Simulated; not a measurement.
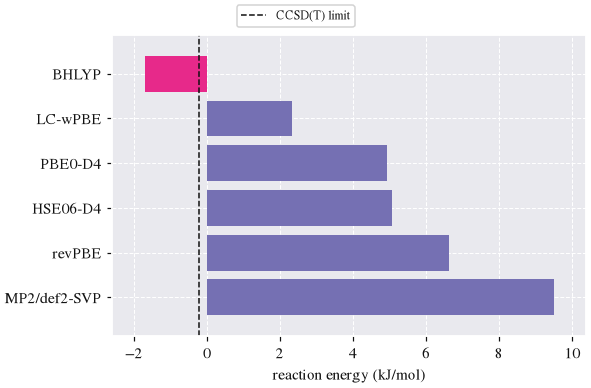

Electronic reaction energy of BGeNH₅OCl (NB(Cl)[O][GeH3]) + CH₅FSi (FC[SiH3]) → CH₄BClFN (NB(Cl)CF) + GeSiH₆O ([SiH3][O][GeH3]) (SMILES in brackets) at several levels (functionals in def2-TZVPP unless a basis is named), isolated molecules at PBE0-D4 triple-zeta geometries, minima by their frequencies, no zero-point or thermal terms. The line is frozen-core CCSD(T) at the basis limit (MP2 extrapolated from triple and quadruple zeta, plus CCSD(T) less MP2 in a smaller set). No dispersion term is added to BHLYP, LC-wPBE and revPBE. The distance of MP2/def2-SVP to the limit includes basis error.

### What do zero-point energy and temperature add?

Zero-point change 1.6 kJ/mol; at 298.15 K and 1 bar the CCSD(T) limit plus thermal terms gives an enthalpy of reaction of 1.5 and a free energy of −3.1 kJ/mol (harmonic PBE0-D4 modes, ideal gas).

### What range do the values span, the line included?

From −1.7 kJ/mol (BHLYP) to 9.5 kJ/mol (MP2/def2-SVP).

Note: no scalar relativity up to krypton; outer-core shells are correlated without core-valence functions, which makes the correlated values less sure; one conformer of each flexible molecule.
